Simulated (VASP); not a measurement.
## Janus MoSSe monolayer and its bilayer

Aim: relax Janus MoSSe monolayer, place its levels against the vacuum, then find how two sheets stack and bind.

Program: VASP 6.6.1. Level of theory: PBE with D3(BJ), no spin polarisation; plane waves and PAW (Mo, S, Se), in the first sound run; inputs show where later runs differ. Results are calculated unless marked as measured.

**1. Set-up**

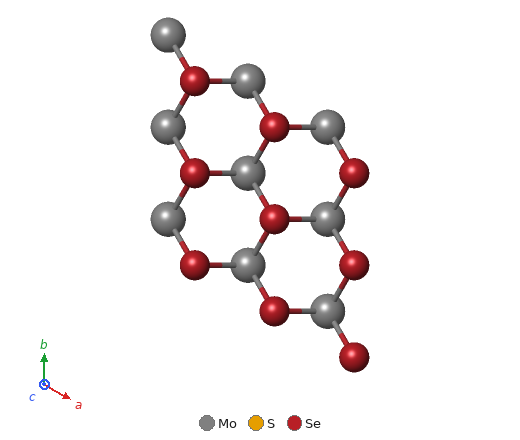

Start, viewed from above; molybdenum grey, sulfur orange, selenium red. 3×3×1 cells are drawn. S lies hidden behind other atoms in this view.

The cell holds 3 atoms: 1 Mo, 1 S and 1 Se. Cell: a = 3.250 Å, b = 3.250 Å, c = 22.000 Å, α = 90.0°, β = 90.0°, γ = 120.0°. Vacuum lies along c.

Structure file:

```cif
data_structure
_symmetry_space_group_name_H-M 'P 1'
_symmetry_Int_Tables_number 1
_cell_length_a 3.2500
_cell_length_b 3.2500
_cell_length_c 22.0000
_cell_angle_alpha 90.000
_cell_angle_beta 90.000
_cell_angle_gamma 120.000
_cell_volume 201.24
loop_
_atom_site_label
_atom_site_type_symbol
_atom_site_fract_x
_atom_site_fract_y
_atom_site_fract_z
_atom_site_occupancy
Mo1 Mo 0.33333 0.66667 0.50000 1
S2 S 0.66667 0.33333 0.42659 1
Se3 Se 0.66667 0.33333 0.57341 1
```

**2. Relaxing the monolayer**

The sheet's cell relaxes in its plane with the atoms, while the vacuum is kept.

The input, INCAR:

```
SYSTEM = MoSeS
PREC = Normal
ENCUT = 350
EDIFF = 1E-06
NELM = 120
ISMEAR = 0
SIGMA = 0.03
LREAL = .FALSE.
ALGO = Normal
GGA = PE
IVDW = 12
NBANDS = 15
LASPH = .TRUE.
LORBIT = 11
LWAVE = .FALSE.
LCHARG = .FALSE.
KPAR = 4
IBRION = 2
NSW = 50
ISIF = 3
EDIFFG = -0.015
POTIM = 0.4
IDIPOL = 3
LDIPOL = .TRUE.
DIPOL = 0.5 0.5 0.5
LATTICE_CONSTRAINTS = .TRUE. .TRUE. .FALSE.
```

The input, POSCAR:

```
MoSeS
1.0
    3.2500000000      0.0000000000      0.0000000000
   -1.6250000000      2.8145825623      0.0000000000
    0.0000000000      0.0000000000     22.0000000000
Mo S Se
1 1 1
Direct
    0.3333333333      0.6666666667      0.5000000000
    0.6666666667      0.3333333333      0.4265909091
    0.6666666667      0.3333333333      0.5734090909
```

The input, KPOINTS:

```
Automatic mesh
0
Gamma
12 12 1
0 0 0
```

Potentials, in the order of the species: Mo, S and Se (PBE family, release 64).

Run with:

```sh
$ mpirun -np 4 vasp_std
```

Log:

```text
[banner, memory and clock lines left out]
running    4 mpi-ranks, on    1 nodes
 distrk:  each k-point on    1 cores,    4 groups
 distr:  one band on    1 cores,    1 groups

 POSCAR found type information on POSCAR MoS Se
 POSCAR found :  3 types and       3 ions
 LDA part: xc-table for (Slater+PW92), standard interpolation
 POSCAR, INCAR and KPOINTS ok, starting setup
 FFT: planning ... GRIDC
 FFT: planning ... GRID_SOFT
 FFT: planning ... GRID
 WAVECAR not read
 entering main loop
       N       E                     dE             d eps       ncg     rms          rms(c)
DAV:   1     0.110138247837E+03    0.11014E+03   -0.49868E+03   570   0.646E+02
DAV:   2    -0.104900196182E+02   -0.12063E+03   -0.11247E+03   931   0.152E+02
DAV:   3    -0.218867527984E+02   -0.11397E+02   -0.11277E+02   766   0.583E+01
DAV:   4    -0.220876349017E+02   -0.20088E+00   -0.20040E+00   697   0.939E+00
DAV:   5    -0.220921632457E+02   -0.45283E-02   -0.45277E-02   782   0.133E+00    0.213E+01
DAV:   6    -0.211814543967E+02    0.91071E+00   -0.41585E+00   717   0.160E+01    0.681E+00
DAV:   7    -0.210450296043E+02    0.13642E+00   -0.29784E+00   725   0.144E+01    0.674E+00
DAV:   8    -0.207517581476E+02    0.29327E+00   -0.41862E-01   717   0.599E+00    0.107E+00
DAV:   9    -0.207545126213E+02   -0.27545E-02   -0.75536E-02   773   0.185E+00    0.692E-01
DAV:  10    -0.207503369160E+02    0.41757E-02   -0.76712E-03   752   0.732E-01    0.140E-01
DAV:  11    -0.207499588222E+02    0.37809E-03   -0.85421E-04   766   0.209E-01    0.969E-02
DAV:  12    -0.207498686181E+02    0.90204E-04   -0.14886E-04   759   0.908E-02    0.384E-02
DAV:  13    -0.207497387060E+02    0.12991E-03   -0.25663E-04   766   0.769E-02    0.276E-02
DAV:  14    -0.207498329777E+02   -0.94272E-04   -0.76219E-05   682   0.499E-02    0.283E-02
DAV:  15    -0.207500504770E+02   -0.21750E-03   -0.28209E-05   640   0.369E-02    0.107E-02
DAV:  16    -0.207501929674E+02   -0.14249E-03   -0.13607E-05   682   0.190E-02    0.130E-02
DAV:  17    -0.207502831830E+02   -0.90216E-04   -0.34112E-06   727   0.958E-03    0.268E-03
DAV:  18    -0.207503371836E+02   -0.54001E-04   -0.14650E-06   671   0.558E-03    0.278E-03
DAV:  19    -0.207503550903E+02   -0.17907E-04   -0.36308E-07   646   0.284E-03    0.931E-04
DAV:  20    -0.207503636867E+02   -0.85963E-05   -0.20171E-07   586   0.187E-03    0.461E-04
DAV:  21    -0.207503649312E+02   -0.12445E-05   -0.40977E-08   607   0.927E-04    0.180E-04
DAV:  22    -0.207503652523E+02   -0.32110E-06   -0.10575E-08   551   0.426E-04
   1 F= -.21732540E+02 E0= -.21732540E+02  d E =-.217325E+02
 curvature:   0.00 expect dE= 0.000E+00 dE for cont linesearch  0.000E+00
 trial: gam= 0.00000 g(F)=  0.350E+00 g(S)=  0.173E-01 ort = 0.000E+00 (trialstep = 0.100E+01)
 search vector abs. value=  0.367E+00
 bond charge predicted
       N       E                     dE             d eps       ncg     rms          rms(c)
DAV:   1    -0.207942846909E+02   -0.43920E-01   -0.32452E+01   570   0.323E+01    0.278E+00
DAV:   2    -0.208149774598E+02   -0.20693E-01   -0.56679E-01   787   0.526E+00    0.116E+00
DAV:   3    -0.208062073066E+02    0.87702E-02   -0.35969E-02   731   0.133E+00    0.485E-01
DAV:   4    -0.208033678055E+02    0.28395E-02   -0.85519E-03   745   0.709E-01    0.313E-01
DAV:   5    -0.208027407899E+02    0.62702E-03   -0.48416E-03   773   0.539E-01    0.158E-01
DAV:   6    -0.208026117650E+02    0.12902E-03   -0.45207E-04   745   0.189E-01    0.606E-02
DAV:   7    -0.208026069632E+02    0.48018E-05   -0.74930E-05   822   0.561E-02    0.238E-02
DAV:   8    -0.208026072891E+02   -0.32592E-06   -0.89792E-06   787   0.244E-02
   2 F= -.21805728E+02 E0= -.21805728E+02  d E =-.731880E-01
[... from here on, the cycles between the ionic steps are left out ...]
   3 F= -.21848706E+02 E0= -.21848706E+02  d E =-.116166E+00
   4 F= -.21850137E+02 E0= -.21850137E+02  d E =-.143081E-02
   5 F= -.21850150E+02 E0= -.21850150E+02  d E =-.144416E-02
   6 F= -.21850665E+02 E0= -.21850665E+02  d E =-.514716E-03
   7 F= -.21850729E+02 E0= -.21850729E+02  d E =-.578632E-03
   8 F= -.21850729E+02 E0= -.21850729E+02  d E =-.578999E-03
   9 F= -.21850746E+02 E0= -.21850746E+02  d E =-.166291E-04
 trial-energy change:   -0.000017  1 .order   -0.000019   -0.000088    0.000051
 step:   0.6359(harm=  0.6359)  dis= 0.00079  next Energy=   -21.850757 (dE=-0.278E-04)
 bond charge predicted
       N       E                     dE             d eps       ncg     rms          rms(c)
DAV:   1    -0.208477609098E+02    0.39349E-04   -0.10137E-03   570   0.181E-01    0.107E-02
DAV:   2    -0.208477621241E+02   -0.12144E-05   -0.15540E-05   780   0.267E-02    0.446E-03
DAV:   3    -0.208477621231E+02    0.10036E-08   -0.65220E-07   523   0.545E-03
  10 F= -.21850756E+02 E0= -.21850756E+02  d E =-.266803E-04
 curvature:  -0.34 expect dE=-0.465E-07 dE for cont linesearch -0.144E-07
 trial: gam= 0.00000 g(F)=  0.459E-07 g(S)=  0.902E-07 ort =-0.199E-05 (trialstep = 0.930E+00)
 search vector abs. value=  0.136E-06
 reached required accuracy - stopping structural energy minimisation
```

It took 18 s on 4 MPI ranks of AMD EPYC 9R45, shared host; peak memory 0.78 GiB.

The logs omit lines about the potential files and the build; timing stands in the text.

OUTCAR, selected parts (step 2):

```text
ion  position               nearest neighbor table
   1  0.333  0.667  0.500-   2 2.48   3 2.48   2 2.48   3 2.48   2 2.48   3 2.48
   2  0.667  0.333  0.427-   1 2.48   1 2.48   1 2.48
   3  0.667  0.333  0.573-   1 2.48   1 2.48   1 2.48

  LATTYP: Found a hexagonal cell.
 ALAT       =     3.2500000000
 C/A-ratio  =     6.7692307692

 Subroutine GETGRP returns: Found  6 space group operations
 (whereof  6 operations were pure point group operations)

The static configuration has the point symmetry C_3v.

 Found     19 irreducible k-points:

   k-points           NKPTS =     19   k-points in BZ     NKDIM =     19   number of bands    NBANDS=     15

   dimension x,y,z NGX =    16 NGY =   16 NGZ =  108
   dimension x,y,z NGXF=    32 NGYF=   32 NGZF=  216

   ENCUT  =  350.0 eV  25.72 Ry    5.07 a.u.   4.96  4.96 33.56*2*pi/ulx,y,z

   NELECT =      18.0000    total number of electrons

 k-points in reciprocal lattice and weights: Automatic mesh
   0.00000000  0.00000000  0.00000000       0.007
   0.08333333 -0.00000000  0.00000000       0.042
   0.16666667 -0.00000000  0.00000000       0.042
   0.25000000 -0.00000000  0.00000000       0.042
   0.33333333 -0.00000000  0.00000000       0.042
   0.41666667 -0.00000000  0.00000000       0.042
   0.50000000 -0.00000000  0.00000000       0.021
   0.08333333  0.08333333  0.00000000       0.042
   0.16666667  0.08333333  0.00000000       0.083
[...]
0.33333333  0.25000000  0.00000000       0.083
   0.33333333  0.33333333  0.00000000       0.014

 Edisp (eV)   -1.00295

 dipolmoment           0.000000      0.000000     -0.037064 electrons x Angstroem

 average (electrostatic) potential at core
       1 -45.9360       2 -93.8347       3 -60.7128

 E-fermi :  -2.3972

 k-point     1 :       0.0000    0.0000    0.0000
  band No.  band energies     occupation
    ...
      5      -5.0001      2.00000
      6      -4.5822      2.00000
      7      -3.7217      2.00000
      8      -3.7217      2.00000
      9      -2.7057      2.00000
     10       0.3228      0.00000
     11       0.3228      0.00000
     12       0.6532      0.00000
     13       0.6532      0.00000
     14       2.1267      0.00000
    ...

 k-point     2 :       0.0833   -0.0000    0.0000
  band No.  band energies     occupation
    ...
      5      -4.9180      2.00000
      6      -4.7659      2.00000
      7      -3.8605      2.00000
      8      -3.6641      2.00000
      9      -2.7291      2.00000
     10       0.1338      0.00000
     11       0.2361      0.00000
     12       0.3900      0.00000
     13       0.6037      0.00000
     14       2.3023      0.00000
    ...

 k-point     3 :       0.1667   -0.0000    0.0000
  band No.  band energies     occupation
    ...
      5      -5.2793      2.00000
      6      -4.7740      2.00000
      7      -4.0945      2.00000
      8      -3.7349      2.00000
      9      -2.9075      2.00000
     10      -0.4439      0.00000
     11       0.0353      0.00000
     12       0.1355      0.00000
     13       0.8843      0.00000
     14       2.7161      0.00000
    ...

 Edisp (eV)   -1.00299

  Total      -0.00187    -0.00187    -0.06297     0.00000     0.00000     0.00000
  in kB      -0.01525    -0.01525    -0.51272     0.00000     0.00000     0.00000
  external pressure =       -0.18 kB  Pullay stress =        0.00 kB

  energy-cutoff  :      350.00
  volume of cell :      196.78
      direct lattice vectors                 reciprocal lattice vectors
     3.213763351  0.000000000  0.000000000     0.311161679  0.179649279  0.000000000
    -1.606881675  2.783200703  0.000000000    -0.000000000  0.359298558  0.000000000
     0.000000000  0.000000000 22.000000000     0.000000000  0.000000000  0.045454545

 POSITION                                       TOTAL-FORCE (eV/Angst)
 -----------------------------------------------------------------------------------
     -0.00000      1.85547     10.94159         0.000000      0.000000      0.000884
      1.60688      0.92773      9.40620        -0.000000      0.000000     -0.000347
      1.60688      0.92773     12.65221         0.000000      0.000000     -0.000536
 -----------------------------------------------------------------------------------
    total drift:                                0.000002      0.000003      0.000223

  FREE ENERGIE OF THE ION-ELECTRON SYSTEM (eV)
  ---------------------------------------------------
  free  energy   TOTEN  =       -21.8507560057 eV

  energy  without entropy=      -21.8507560057  energy(sigma->0) =      -21.85075601

 reached required accuracy - stopping structural energy minimisation

 vacuum level on the upper side and lower side of the slab         2.548         3.300

 total charge
# of ion       s       p       d       tot
------------------------------------------
    1        0.406   0.571   4.406   5.383
    2        1.362   2.331   0.000   3.693
    3        1.481   2.332   0.064   3.877
--------------------------------------------------
tot          3.249   5.234   4.470  12.953

[... 3 further parts left out ...]
```

This run has no spin polarisation, although Mo can carry a moment. The gap is read on the k-mesh alone, so it is an upper bound where the band edges lie off the mesh. The data set Mo keeps the semicore shell frozen, which is cheaper and a little less accurate. The run keeps the 6 symmetry operations of its start, so it cannot find a distortion of lower symmetry.

Step by step:

| step | energy less that of the first step (eV) | largest force (eV/Å) | pressure (GPa) | volume (Å³) |
| --- | --- | --- | --- | --- |
| 1 | 0.0000 | 2.4585 | -0.46 | 201.24 |
| 2 | -0.0732 | 1.5896 | 0.24 | 197.01 |
| 3 | -0.1162 | 0.0768 | -0.16 | 198.59 |
| 4 | -0.1176 | 0.1085 | 0.12 | 196.94 |
| 5 | -0.1176 | 0.1065 | 0.10 | 197.07 |
| 6 | -0.1181 | 0.0476 | 0.03 | 196.88 |
| 7 | -0.1182 | 0.0371 | 0.00 | 196.79 |
| 8 | -0.1182 | 0.0383 | -0.01 | 196.78 |
| 9 | -0.1182 | 0.0221 | -0.02 | 196.78 |
| 10 | -0.1182 | 0.0009 | -0.02 | 196.78 |

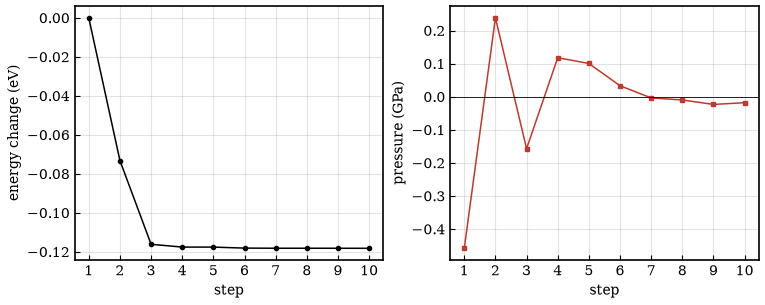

Energy and pressure along the relaxation.

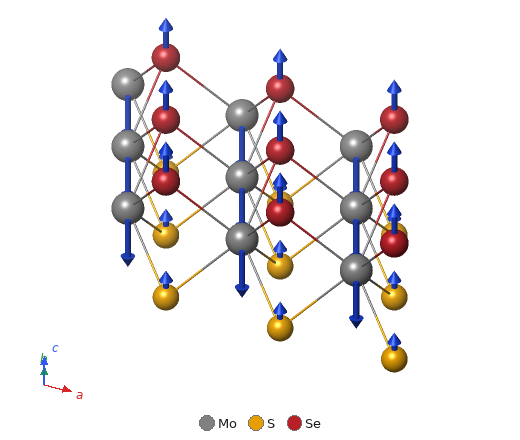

Displacements in the relaxation, exaggerated, measured against the changing cell; the longest in the cell stands for 0.06 Å. 3×3×1 cells are drawn.

```
cell as run  before  after  change
      a (Å)   3.250  3.214  -1.1 %
      b (Å)   3.250  3.214  -1.1 %
```

The atoms that moved most (Å, along periodic axes as changes of fractional coordinates times the final cell, across vacuum about the mean position):

```
atom     dx     dy      dz  length
 Mo1  0.000  0.000  -0.058   0.058
 Se3  0.000  0.000   0.037   0.037
  S2  0.000  0.000   0.021   0.021
```

The relaxed structure:

```xyz
3
Lattice="3.2138 0.0000 0.0000 -1.6069 2.7832 0.0000 0.0000 0.0000 22.0000" Properties=species:S:1:pos:R:3
Mo    0.0000    1.8555   10.9416
S     1.6069    0.9277    9.4062
Se    1.6069    0.9277   12.6522
```

This step gave:

- electronic cycles: 69
- electrons: 18
- free energy (TOTEN): -21.85 eV
- Fermi energy: -2.397 eV
- metallic: no
- dipole moment: 0, 0, -0.03706 e·Å
- gap on the k-mesh: 1.675 eV
- least direct gap on the k-mesh: 1.675 eV

The run ended after 10 ionic steps, 0.118 eV below its first step, once forces and stress met EDIFFG = -0.015.

VASP counts the dipole in electrons times Å, so a positive number points the physical dipole along −c.

**3. A second relaxation**

The plane waves were chosen for the start cell, so the relaxation is repeated from its end.

INCAR: that of step 2 with these lines changed.

```diff
@@ -18,3 +18,3 @@
 IBRION = 2
-NSW = 50
+NSW = 30
 ISIF = 3
```

The input, POSCAR:

```
MoSeS
1.0
    3.2137633505      0.0000000000      0.0000000000
   -1.6068816753      2.7832007033      0.0000000000
    0.0000000000      0.0000000000     22.0000000000
Mo S Se
1 1 1
Direct
    0.3333333333      0.6666666667      0.4973448725
    0.6666666667      0.3333333333      0.4275546304
    0.6666666667      0.3333333333      0.5751004972
```

KPOINTS is that of step 2.

Run with:

```sh
$ mpirun -np 4 vasp_std
```

Log:

```text
[... set-up lines as in an earlier step ...]
 entering main loop
       N       E                     dE             d eps       ncg     rms          rms(c)
DAV:   1     0.112762812962E+03    0.11276E+03   -0.50830E+03   570   0.648E+02
DAV:   2    -0.110209333352E+02   -0.12378E+03   -0.11678E+03   935   0.156E+02
DAV:   3    -0.219736099308E+02   -0.10953E+02   -0.10834E+02   801   0.572E+01
DAV:   4    -0.221600036308E+02   -0.18639E+00   -0.18620E+00   668   0.920E+00
DAV:   5    -0.221647402593E+02   -0.47366E-02   -0.47354E-02   816   0.137E+00    0.222E+01
DAV:   6    -0.212208022312E+02    0.94394E+00   -0.39154E+00   697   0.154E+01    0.730E+00
DAV:   7    -0.211001858078E+02    0.12062E+00   -0.25411E+00   738   0.135E+01    0.668E+00
DAV:   8    -0.208511144794E+02    0.24907E+00   -0.39609E-01   689   0.570E+00    0.127E+00
DAV:   9    -0.208498700004E+02    0.12445E-02   -0.62997E-02   773   0.189E+00    0.592E-01
DAV:  10    -0.208464820553E+02    0.33879E-02   -0.88557E-03   766   0.821E-01    0.182E-01
DAV:  11    -0.208460552024E+02    0.42685E-03   -0.23010E-03   773   0.312E-01    0.108E-01
DAV:  12    -0.208459974835E+02    0.57719E-04   -0.31721E-04   738   0.140E-01    0.638E-02
DAV:  13    -0.208458307931E+02    0.16669E-03   -0.43927E-04   759   0.105E-01    0.465E-02
DAV:  14    -0.208458543769E+02   -0.23584E-04   -0.57209E-05   781   0.526E-02    0.285E-02
DAV:  15    -0.208460181316E+02   -0.16375E-03   -0.34163E-05   605   0.336E-02    0.136E-02
DAV:  16    -0.208463136168E+02   -0.29549E-03   -0.37128E-05   661   0.341E-02    0.203E-02
DAV:  17    -0.208463653309E+02   -0.51714E-04   -0.55987E-06   801   0.163E-02    0.109E-02
DAV:  18    -0.208464399195E+02   -0.74589E-04   -0.25007E-06   637   0.876E-03    0.298E-03
DAV:  19    -0.208464633245E+02   -0.23405E-04   -0.12239E-06   653   0.626E-03    0.556E-03
DAV:  20    -0.208464859473E+02   -0.22623E-04   -0.11794E-06   620   0.692E-03    0.177E-03
DAV:  21    -0.208464911111E+02   -0.51638E-05   -0.16205E-07   607   0.249E-03    0.178E-03
DAV:  22    -0.208464923017E+02   -0.11906E-05   -0.46261E-08   600   0.136E-03    0.259E-04
DAV:  23    -0.208464931283E+02   -0.82657E-06   -0.29112E-08   551   0.822E-04
   1 F= -.21849487E+02 E0= -.21849487E+02  d E =-.218495E+02
 curvature:   0.00 expect dE= 0.000E+00 dE for cont linesearch  0.000E+00
 trial: gam= 0.00000 g(F)=  0.351E-07 g(S)=  0.285E-05 ort = 0.000E+00 (trialstep = 0.100E+01)
 search vector abs. value=  0.289E-05
 reached required accuracy - stopping structural energy minimisation
```

Elapsed: 5.4 s, on 4 MPI ranks; peak memory 0.71 GiB; 20 s of CPU time.

Parts of OUTCAR (step 3):

```text
  LATTYP: Found a hexagonal cell.
 ALAT       =     3.2137633505
 C/A-ratio  =     6.8455569377

The static configuration has the point symmetry C_3v.

 Found     19 irreducible k-points:

   ENCUT  =  350.0 eV  25.72 Ry    5.07 a.u.   4.90  4.90 33.56*2*pi/ulx,y,z

   NELECT =      18.0000    total number of electrons

 dipolmoment           0.000000      0.000000     -0.037109 electrons x Angstroem

 E-fermi :  -2.3964

 k-point     1 :       0.0000    0.0000    0.0000
  band No.  band energies     occupation
    ...
      5      -4.9999      2.00000
      6      -4.5819      2.00000
      7      -3.7214      2.00000
      8      -3.7214      2.00000
      9      -2.7056      2.00000
     10       0.3231      0.00000
     11       0.3231      0.00000
     12       0.6534      0.00000
     13       0.6534      0.00000
     14       2.1362      0.00000
    ...

 k-point     2 :       0.0833    0.0000    0.0000
  band No.  band energies     occupation
    ...
      5      -4.9178      2.00000
      6      -4.7656      2.00000
      7      -3.8602      2.00000
      8      -3.6638      2.00000
      9      -2.7289      2.00000
     10       0.1341      0.00000
     11       0.2363      0.00000
     12       0.3902      0.00000
     13       0.6039      0.00000
     14       2.3123      0.00000
    ...

 Edisp (eV)   -1.00299

  Total      -0.01053    -0.01053    -0.06688     0.00000    -0.00000    -0.00000
  in kB      -0.08572    -0.08572    -0.54450     0.00000    -0.00000    -0.00000
  external pressure =       -0.24 kB  Pullay stress =        0.00 kB

  energy-cutoff  :      350.00
  volume of cell :      196.78
      direct lattice vectors                 reciprocal lattice vectors
     3.213763350  0.000000000  0.000000000     0.311161679  0.179649279  0.000000000
    -1.606881675  2.783200703  0.000000000     0.000000000  0.359298558  0.000000000
     0.000000000  0.000000000 22.000000000     0.000000000  0.000000000  0.045454545

 POSITION                                       TOTAL-FORCE (eV/Angst)
 -----------------------------------------------------------------------------------
     -0.00000      1.85547     10.94159         0.000000     -0.000000      0.000764
      1.60688      0.92773      9.40620         0.000000      0.000000     -0.000249
      1.60688      0.92773     12.65221        -0.000000     -0.000000     -0.000514
 -----------------------------------------------------------------------------------
    total drift:                                0.000002      0.000003     -0.000346

  FREE ENERGIE OF THE ION-ELECTRON SYSTEM (eV)
  ---------------------------------------------------
  free  energy   TOTEN  =       -21.8494870108 eV

  energy  without entropy=      -21.8494870108  energy(sigma->0) =      -21.84948701

 vacuum level on the upper side and lower side of the slab         2.475         3.228

 total charge
# of ion       s       p       d       tot
------------------------------------------
    1        0.406   0.571   4.408   5.385
    2        1.362   2.331   0.000   3.694
    3        1.481   2.332   0.064   3.876
--------------------------------------------------
tot          3.249   5.234   4.472  12.955

[... 4 parts as in an earlier step ...]

[... 7 further parts left out ...]
```

Little changed from the start: no atom moved by 0.005 Å and no cell edge by 0.1 %.

This step gave:

```yaml
electronic_cycles: 23
fermi_energy: -2.396 eV
dipole_moment: 0, 0, -0.03711 e·Å
```

The start already met the threshold, so nothing moved.

(Part 1 of 5 ends here.)

[Lines on the potential files, build, host, timing and source positions are cut from VASP's logs without a mark.]

[Logs are printed without paths, hosts, clocks, repeated set-up lines and the standing remarks that a program may print on its own settings, such as how far it seeks lower states.]

[Hosts, paths, dates, database ids (printed as entryN), source tags and the programs' standing remarks are cut or masked in the printed files.]

[Runs that stopped without an error message from VASP are left out.]

[In band tables of VASP the shares of atoms and orbitals are scaled to a sum of 1 inside the atoms' spheres.]
